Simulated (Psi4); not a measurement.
Single-point calculation of NH3 (charge +1)

- system: NH3, charge +1, multiplicity 2, SMILES [NH3+]
- method: B3PW91/cc-pV(D+d)Z, UKS, ddPCM solvent acetonitrile (Psi4 1.11)

The geometry comes from this level: GFN2-xTB.

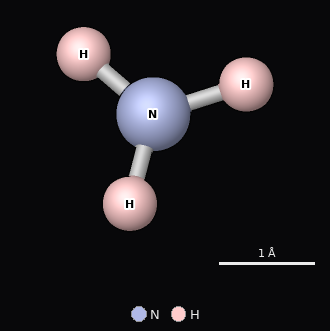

*The input geometry (ball-and-stick view, seen at a tilt).*

Bond lengths as drawn: H–N 1.03 Å.

Input (job.py)
```python
import psi4

psi4.set_memory(1600000000)
psi4.set_num_threads(1)
psi4.set_output_file('run.log', False)

geom = psi4.geometry("""
1 2
N      0.000140    -0.000820    -0.000330
H      0.510700    -0.238750     0.859300
H     -0.995460    -0.239520    -0.089810
H      0.484620     0.479080    -0.769160
symmetry c1
""")

options = {'reference': 'uks', 'scf_type': 'disk_df', 'guess': 'gwh', 'maxiter': 80, 'ddx': True, 'ddx_model': 'pcm', 'ddx_solvent': 'acetonitrile', 'ddx_radii_set': 'uff'}
psi4.set_options(options)

e_tot = psi4.energy("b3pw91/cc-pV(D+d)Z", molecule=geom)
print(f'total energy {e_tot:.8f} hartree = {e_tot * 27.211386:.5f} eV')
```

Launched with:
```bash
python job.py
```

The program's output
```
h
    h
    h

    -----------------------------------------------------------------------

    Memory:     1.5 GiB
    Threads:    1
                ecpint, einsums, f̶o̶r̶t̶e̶, gauxc, gcp, g̶d̶m̶a̶, geometric, g̶p̶u̶_̶d̶f̶c̶c̶,
                i̶n̶t̶e̶g̶r̶a̶t̶o̶r̶x̶x̶, i̶p̶i̶, libefp, m̶d̶i̶, m̶p̶2̶d̶, m̶r̶c̶c̶, ooo,
                o̶p̶e̶n̶f̶e̶r̶m̶i̶o̶n̶p̶s̶i̶4̶, pcmsolver, p̶s̶i̶4̶f̶o̶c̶k̶c̶i̶, p̶s̶i̶x̶a̶s̶,
                p̶y̶e̶i̶n̶s̶u̶m̶s̶, r̶e̶s̶p̶, s̶i̶m̶i̶n̶t̶, s̶n̶s̶m̶p̶2̶,
                v̶2̶r̶d̶m̶_̶c̶a̶s̶s̶c̶f̶

  PCM or DDX continuum solvation does not make use of molecular symmetry: further calculations in C1 point group.

   => Loading Basis Set <=

    Name: CC-PV(D+D)Z
    Role: ORBITAL
    Keyword: BASIS

         ---------------------------------------------------------
                                   SCF
                              UKS Reference
                        1 Threads,   1525 MiB Core
         ---------------------------------------------------------

  ==> Geometry <==

    Molecular point group: c1
    Full point group: C1

    Geometry (in Angstrom), charge = 1, multiplicity = 2:

       Center              X                  Y                   Z               Mass
    ------------   -----------------  -----------------  -----------------  -----------------
         N            0.000033147176    -0.000193555831    -0.000078132629    14.003074004430
         H            0.510593147176    -0.238123555831     0.859551867371     1.007825032230
         H           -0.995566852824    -0.238893555831    -0.089558132629     1.007825032230
         H            0.484513147176     0.479706444169    -0.768908132629     1.007825032230

  Running in c1 symmetry.

  Rotational constants: A =     10.56075  B =     10.55503  C =      5.27896 [cm^-1]
  Rotational constants: A = 316603.36146  B = 316431.81272  C = 158259.12757 [MHz]
  Nuclear repulsion =   11.704920460444230

  Charge       = 1
  Multiplicity = 2
  Electrons    = 9
  Nalpha       = 5
  Nbeta        = 4

  ==> Algorithm <==

  SCF Algorithm Type is DISK_DF.
  DIIS enabled.
  MOM disabled.
  Fractional occupation disabled.
  Guess Type is GWH.
  Energy threshold   = 1.00e-06
  Density threshold  = 1.00e-06
  Integral threshold = 1.00e-12

  ==> Primary Basis <==

  Basis Set: CC-PV(D+D)Z
    Blend: CC-PV(D+D)Z
    Number of shells: 15
    Number of basis functions: 29
    Number of Cartesian functions: 30
    Spherical Harmonics?: true
    Max angular momentum: 2

  ==> DFT Potential <==

   => LibXC <=

    Version 7.1.2

   => Composite Functional: B3PW91 <=

    B3PW91 Hyb-GGA Exchange-Correlation Functional

    Deriv               =              1
    GGA                 =           TRUE
    Meta                =          FALSE

    Exchange Hybrid     =           TRUE
    MP2 Hybrid          =          FALSE

   => Exchange Functionals <=

    0.0800   Slater exchange
    0.7200         Becke 88

   => Exact (HF) Exchange <=

    0.2000               HF

   => Correlation Functionals <=

   => LibXC Density Thresholds  <==

    XC_HYB_GGA_XC_B3PW91:  1.00E-15

   => Molecular Quadrature <=

    Radial Scheme          =       TREUTLER
    Pruning Scheme         =           NONE
    Nuclear Scheme         =       TREUTLER

    Blocking Scheme        =         OCTREE
    BS radius alpha        =              1
    Pruning alpha          =              1
    Radial Points          =             75
    Spherical Points       =            302
    Total Points           =          87932
    Total Blocks           =            704
    Max Points             =            256
    Max Functions          =             29
    Weights Tolerance      =       1.00E-15

   => Loading Basis Set <=

    Name: (CC-PV(D+D)Z AUX)
    Role: JKFIT
    Keyword: DF_BASIS_SCF

  +----------------------------------------------------------------+
  |                                                                |
  |                        888      888 Y8b    d8Y                 |
  |                        888      888  Y8b  d8Y                  |
  |                        888      888   Y8888Y                   |
  |                    .d88888  .d88888    Y88Y                    |
  |                   d88  888 d88  888    d88b                    |
  |                   888  888 888  888   d8888b                   |
  |                   Y88b 888 Y88b 888  d8Y  Y8b                  |
  |                     Y88888   Y88888 d8Y    Y8b                 |
  |                                                                |
  |                              |
  |                         Version: 0.7.0                         |
  |                                                                |
  +----------------------------------------------------------------+
    enable_fmm              = True
    eta                     = 0.1
    fmm_local_lmax          = 6
    fmm_multipole_lmax      = 9
    incore                  = False
    jacobi_n_diis           = 20
    lmax                    = 9
    logfile                 =
    maxiter                 = 100
    n_lebedev               = 302
    n_proc                  = 1
    shift                   = 0.0
    solvent_kappa           = 0.0
    solvent_epsilon         = 35.688
    solvent_epsilon_optical = 1.806
    tol                     = 1e-08

    DDX numerical integration setup:

    dft_block_scheme     = ATOMIC
    dft_nuclear_scheme   = BECKE
    dft_pruning_scheme   = ROBUST
    dft_radial_points    = 35
    dft_radial_scheme    = BECKE
    dft_spherical_points = 110

    Cavity sphere setup (in Angstrom):

    Charge       X            Y            Z          Radius
    ------   ----------   ----------   ----------   ----------
      7.00     0.000033    -0.000194    -0.000078     2.013000
      1.00     0.510593    -0.238124     0.859552     1.587300
      1.00    -0.995567    -0.238894    -0.089558     1.587300
      1.00     0.484513     0.479706    -0.768908     1.587300

    Cavity sphere setup (in Bohr):

    Charge       X            Y            Z          Radius
    ------   ----------   ----------   ----------   ----------
      7.00     0.000063    -0.000366    -0.000148     3.804019
      1.00     0.964881    -0.449988     1.624318     2.999562
      1.00    -1.881349    -0.451443    -0.169240     2.999562
      1.00     0.915597     0.906514    -1.453026     2.999562

  ==> Integral Setup <==

  ==> DiskDFJK: Density-Fitted J/K Matrices <==

    J tasked:                  Yes
    K tasked:                  Yes
    wK tasked:                  No
    Integrals threads:           1
    Memory [MiB]:             1068
    Algorithm:                Core
    Integral Cache:           NONE
    Schwarz Cutoff:          1E-12
    Fitting Condition:       1E-10

   => Auxiliary Basis Set <=

  Basis Set: (CC-PV(D+D)Z AUX)
    Blend: CC-PVDZ-JKFIT
    Number of shells: 51
    Number of basis functions: 139
    Number of Cartesian functions: 156
    Spherical Harmonics?: true
    Max angular momentum: 3

  Cached 100.0% of DFT collocation blocks in 0.074 [GiB].

  Minimum eigenvalue in the overlap matrix is 3.3911803119E-02.
  Reciprocal condition number of the overlap matrix is 8.1165108863E-03.
    Using symmetric orthogonalization.

  ==> Pre-Iterations <==

  SCF Guess: Generalized Wolfsberg-Helmholtz applied to core Hamiltonian.

   -------------------------------------------------------
    Irrep   Nso     Nmo     Nalpha   Nbeta   Ndocc  Nsocc
   -------------------------------------------------------
     A         29      29       5       4       4       1
   -------------------------------------------------------
    Total      29      29       5       4       4       1
   -------------------------------------------------------

  ==> Iterations <==

                           Total Energy        Delta E     RMS |[F,P]|

   @DF-UKS iter   1:   -55.48762060737650   -5.54876e+01   5.11993e-02 DIIS/ADIIS
   @DF-UKS iter   2:   -55.73232047135465   -2.44700e-01   3.67246e-02 DIIS/ADIIS
   @DF-UKS iter   3:   -56.26998919402939   -5.37669e-01   6.94128e-03 DIIS/ADIIS
   @DF-UKS iter   4:   -56.28864272167448   -1.86535e-02   4.58830e-04 DIIS/ADIIS
   @DF-UKS iter   5:   -56.28874309998598   -1.00378e-04   7.56913e-05 DIIS
   @DF-UKS iter   6:   -56.28874982589925   -6.72591e-06   1.74386e-05 DIIS
   @DF-UKS iter   7:   -56.28875025538574   -4.29486e-07   4.36654e-06 DIIS
   @DF-UKS iter   8:   -56.28875026818496   -1.27992e-08   3.50274e-07 DIIS
  Energy and wave function converged.

  ==> Post-Iterations <==

   Electrons on quadrature grid:
      Nalpha   =    5.0000003602 ; deviation = 3.602e-07
      Nbeta    =    4.0000001518 ; deviation = 1.518e-07
      Ntotal   =    9.0000005120 ; deviation = 5.120e-07

   @Spin Contamination Metric:   3.896902051E-03
   @S^2 Expected:                7.500000000E-01
   @S^2 Observed:                7.538969021E-01
   @S   Expected:                5.000000000E-01
   @S   Observed:                5.000000000E-01

    Orbital Energies [Eh]
    ---------------------

    Alpha Occupied:

       1A    -14.533570     2A     -1.036104     3A     -0.641315
       4A     -0.641242     5A     -0.483622

    Alpha Virtual:

       6A      0.004442     7A      0.090185     8A      0.090658
       9A      0.434336    10A      0.436591    11A      0.437075
      12A      0.560223    13A      0.696687    14A      0.696712
      15A      0.987089    16A      0.987735    17A      1.022384
      18A      1.284525    19A      1.559086    20A      1.559705
      21A      1.560748    22A      1.738594    23A      2.051184
      24A      2.051551    25A      2.073783    26A      2.074508
      27A      2.657665    28A      2.709283    29A      2.709562

    Beta Occupied:

       1A    -14.510271     2A     -0.974393     3A     -0.623741
       4A     -0.623672

    Beta Virtual:

       5A     -0.245320     6A      0.019642     7A      0.096365
       8A      0.096834     9A      0.437875    10A      0.438177
      11A      0.456395    12A      0.664572    13A      0.709524
      14A      0.709554    15A      1.014110    16A      1.014672
      17A      1.069226    18A      1.279854    19A      1.564194
      20A      1.564830    21A      1.574821    22A      1.813203
      23A      2.055127    24A      2.055495    25A      2.133511
      26A      2.134210    27A      2.689494    28A      2.721423
      29A      2.721702

    Final Occupation by Irrep:
              A
    DOCC [     4 ]
    SOCC [     1 ]
    NA   [     5 ]
    NB   [     4 ]

  @DF-UKS Final Energy:   -56.28875026818496

   => Energetics <=

    Nuclear Repulsion Energy =             11.7049204604442298
    One-Electron Energy =                 -95.1344052736698416
    Two-Electron Energy =                  33.4609961705081886
    DFT Exchange-Correlation Energy =      -6.2037143918494309
    Empirical Dispersion Energy =           0.0000000000000000
    VV10 Nonlocal Energy =                  0.0000000000000000
    DD Solvation Energy =                 -0.1165472336181009
    Total Energy =                        -56.2887502681849554

  UHF NO Occupations:
  HONO-2 :    3  A 1.9996567
  HONO-1 :    4  A 1.9987373
  HONO-0 :    5  A 1.0000000
  LUNO+0 :    6  A 0.0012627
  LUNO+1 :    7  A 0.0003433
  LUNO+2 :    8  A 0.0003432
  LUNO+3 :    9  A 0.0000002

Computation Completed

Properties will be evaluated at   0.000000,   0.000000,   0.000000 [a0]

Properties computed using the SCF density matrix

 Multipole Moments:

 ------------------------------------------------------------------------------------
     Multipole            Electronic (a.u.)      Nuclear  (a.u.)        Total (a.u.)
 ------------------------------------------------------------------------------------

 L = 1.  Multiply by 2.5417464519 to convert [e a0] to [Debye]
 Dipole X            :         -0.0002325           -0.0004319           -0.0006644
 Dipole Y            :         -0.0007804            0.0025217            0.0017413
 Dipole Z            :         -0.0008168            0.0010179            0.0002011
 Magnitude           :                                                    0.0018746

 ------------------------------------------------------------------------------------

	total time  =          2 seconds =       0.03 minutes
```

Standard output
```
total energy -56.28875027 hartree = -1531.69491 eV
```

Summary

- outcome: converged
- total energy: −56.288750 hartree
- solvation energy: −0.116547 hartree
- basis functions: 29
- ⟨S²⟩: 0.754
- hardware: 1 thread of Intel Xeon (Granite Rapids), 16 GiB of memory available, shared host
- wall time: 3.6 s
- peak memory: 0.29 GiB

Remarks

Settings chosen away from the usual ones: guess set to gwh.
